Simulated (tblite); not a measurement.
**GaClF (charge +1): geometry relaxation**

GaClF, charge +1, computed with GFN2-xTB geometry optimisation, gas phase (tblite 0.8.0).

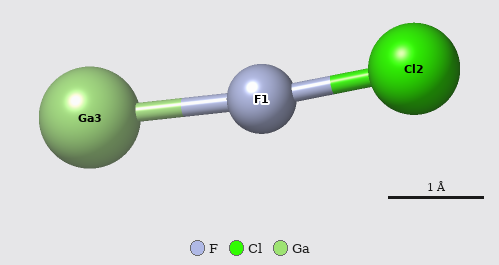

The starting structure (ball-and-stick view, seen at a tilt; atoms are numbered from 1 in the order of the input). Sticks mark near contacts.

Input
```
{"job": {"kind": "relax", "xc": "GFN2-xTB", "basis": "xTB"}, "charge": 1, "multiplicity": 1}
F      0.836200     0.051000    -0.086400
Cl    -0.825100    -0.046000     0.029800
Ga     2.707400     0.234200    -0.042700
```

The first line tells a small driver script what to run in tblite; the rest is the geometry in Å.

Command:
```bash
OMP_NUM_THREADS=1 python <driver script> task.json out
```

The program's output
```
step      E/eV     max force
  0    -272.69781    2.337
  1    -272.81457    1.764
  2    -273.04358    1.205
  3    -273.11818    1.324
  4    -273.18909    1.123
  5    -273.23210    0.516
  6    -273.24003    0.116
  7    -273.24079    0.035
  8    -273.24087    0.032
  9    -273.24090    0.031
 10    -273.24113    0.030
 11    -273.24148    0.037
 12    -273.24207    0.042
 13    -273.24248    0.033
 14    -273.24261    0.007
```

Trajectory as extended XYZ (Å, eV, eV/Å), 15 frames, from step=0 to step=14
```
3
Properties=species:S:1:pos:R:3:forces:R:3 step=0 energy=-272.69781
F     0.8362    0.0510   -0.0864    0.3800  -0.0320  -0.1540
Cl   -0.8251   -0.0460    0.0298   -2.3280  -0.1480   0.1340
Ga    2.7074    0.2342   -0.0427    1.9470   0.1800   0.0200
3
Properties=species:S:1:pos:R:3:forces:R:3 step=1 energy=-272.81457
F     0.8416    0.0506   -0.0886   -0.2360  -0.0610  -0.0940
Cl   -0.8584   -0.0481    0.0317   -1.5210  -0.1010   0.0780
Ga    2.7353    0.2368   -0.0424    1.7570   0.1610   0.0160
3
Properties=species:S:1:pos:R:3:forces:R:3 step=2 energy=-273.04358
F     0.8322    0.0470   -0.0950   -1.2010  -0.0890   0.0400
Cl   -0.9606   -0.0548    0.0371    0.1590  -0.0030  -0.0410
Ga    2.8468    0.2471   -0.0413    1.0430   0.0920   0.0020
3
Properties=species:S:1:pos:R:3:forces:R:3 step=3 energy=-273.11818
F     0.8074    0.0438   -0.0975   -1.3190  -0.0820   0.0800
Cl   -1.0096   -0.0583    0.0391    0.6500   0.0250  -0.0750
Ga    2.9207    0.2538   -0.0408    0.6690   0.0570  -0.0050
3
Properties=species:S:1:pos:R:3:forces:R:3 step=4 energy=-273.18909
F     0.7586    0.0389   -0.0989   -1.1170  -0.0580   0.0960
Cl   -1.0532   -0.0617    0.0399    0.8350   0.0370  -0.0860
Ga    3.0130    0.2621   -0.0403    0.2820   0.0210  -0.0100
3
Properties=species:S:1:pos:R:3:forces:R:3 step=5 energy=-273.23210
F     0.7023    0.0343   -0.0981   -0.4900  -0.0130   0.0710
Cl   -1.0718   -0.0637    0.0391    0.5120   0.0210  -0.0580
Ga    3.0879    0.2688   -0.0402   -0.0230  -0.0080  -0.0140
3
Properties=species:S:1:pos:R:3:forces:R:3 step=6 energy=-273.24003
F     0.6851    0.0335   -0.0965   -0.0620   0.0110   0.0390
Cl   -1.0616   -0.0634    0.0377    0.1130  -0.0010  -0.0260
Ga    3.0951    0.2693   -0.0405   -0.0510  -0.0100  -0.0140
3
Properties=species:S:1:pos:R:3:forces:R:3 step=7 energy=-273.24079
F     0.6870    0.0340   -0.0955    0.0100   0.0140   0.0310
Cl   -1.0541   -0.0630    0.0370    0.0040  -0.0070  -0.0180
Ga    3.0855    0.2683   -0.0408   -0.0150  -0.0070  -0.0130
3
Properties=species:S:1:pos:R:3:forces:R:3 step=8 energy=-273.24087
F     0.6891    0.0345   -0.0949    0.0040   0.0130   0.0290
Cl   -1.0519   -0.0630    0.0366   -0.0060  -0.0080  -0.0170
Ga    3.0813    0.2678   -0.0410    0.0020  -0.0050  -0.0130
3
Properties=species:S:1:pos:R:3:forces:R:3 step=9 energy=-273.24090
F     0.6896    0.0348   -0.0942    0.0020   0.0120   0.0290
Cl   -1.0515   -0.0631    0.0363   -0.0070  -0.0080  -0.0170
Ga    3.0804    0.2676   -0.0413    0.0060  -0.0050  -0.0120
3
Properties=species:S:1:pos:R:3:forces:R:3 step=10 energy=-273.24113
F     0.6920    0.0377   -0.0880   -0.0110   0.0100   0.0260
Cl   -1.0499   -0.0645    0.0327   -0.0110  -0.0070  -0.0150
Ga    3.0764    0.2662   -0.0439    0.0230  -0.0030  -0.0110
3
Properties=species:S:1:pos:R:3:forces:R:3 step=11 energy=-273.24148
F     0.6939    0.0428   -0.0762   -0.0250   0.0070   0.0210
Cl   -1.0490   -0.0673    0.0258   -0.0120  -0.0060  -0.0120
Ga    3.0735    0.2638   -0.0489    0.0360  -0.0010  -0.0090
3
Properties=species:S:1:pos:R:3:forces:R:3 step=12 energy=-273.24207
F     0.6949    0.0532   -0.0520   -0.0410   0.0010   0.0110
Cl   -1.0496   -0.0733    0.0119    0.0000  -0.0030  -0.0060
Ga    3.0732    0.2594   -0.0591    0.0420   0.0020  -0.0050
3
Properties=species:S:1:pos:R:3:forces:R:3 step=13 energy=-273.24248
F     0.6926    0.0617   -0.0315   -0.0330  -0.0020   0.0010
Cl   -1.0518   -0.0785    0.0000    0.0080   0.0000  -0.0010
Ga    3.0776    0.2562   -0.0678    0.0250   0.0020  -0.0010
3
Properties=species:S:1:pos:R:3:forces:R:3 step=14 energy=-273.24261
F     0.6896    0.0633   -0.0269   -0.0030  -0.0010  -0.0010
Cl   -1.0534   -0.0798   -0.0026   -0.0040   0.0000   0.0010
Ga    3.0822    0.2557   -0.0697    0.0070   0.0010   0.0000
```

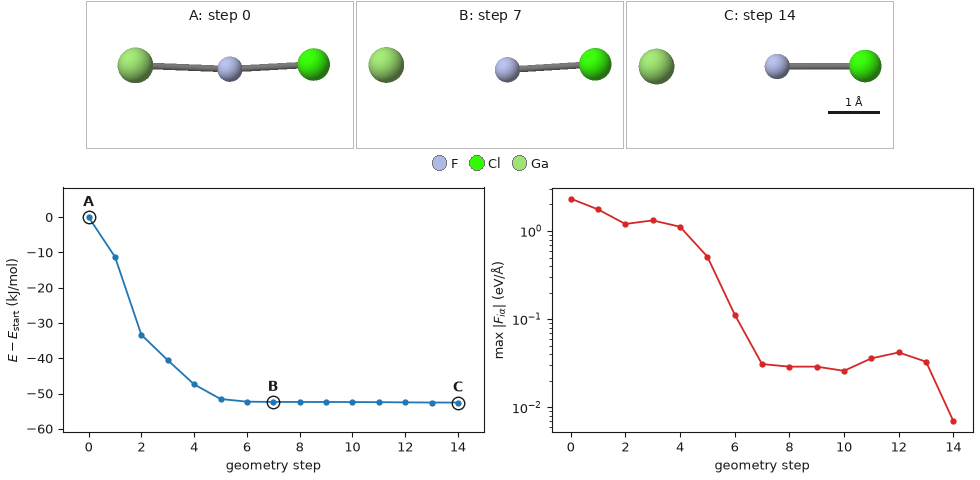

Frames of the relaxation (ball-and-stick view, seen at a tilt) above the curves, on which the letters mark them (steps are counted from 0).

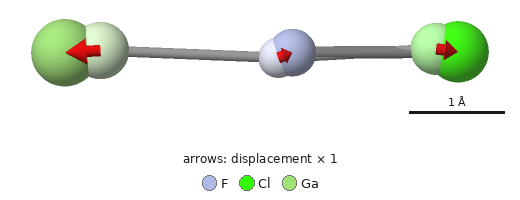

Start (faint) and end (solid) with the displacements as red arrows, at true length (ball-and-stick view, seen at a tilt). The two geometries are laid on each other by the best rigid fit. The atom that moves furthest after the best rigid fit is Ga3 (0.38 Å). Largest moves by element: Ga 0.38 Å, Cl 0.23 Å, F 0.16 Å. Distances before and after: F1–Ga3 1.881 → 2.401 Å, F1–Cl2 1.668 → 1.749 Å. The energy falls by 52.6 kJ/mol in 14 geometry steps. Largest force component: 2.3 eV/Å at the start, 0.007 eV/Å at the end. (Atoms are counted from 1 in the order of the input.)

Results in brief

```csv
quantity,value
outcome,converged
total energy,−273.2426 eV
hardware,"1 CPU thread, shared host"
peak memory,0.41 GiB
```

A run of the GFN2-xTB geometry optimisation behind this (3 atoms in its input) took 0.06 s of wall time on one thread of Intel Xeon Platinum 8259CL. The machine was shared with other jobs, which can slow a run.
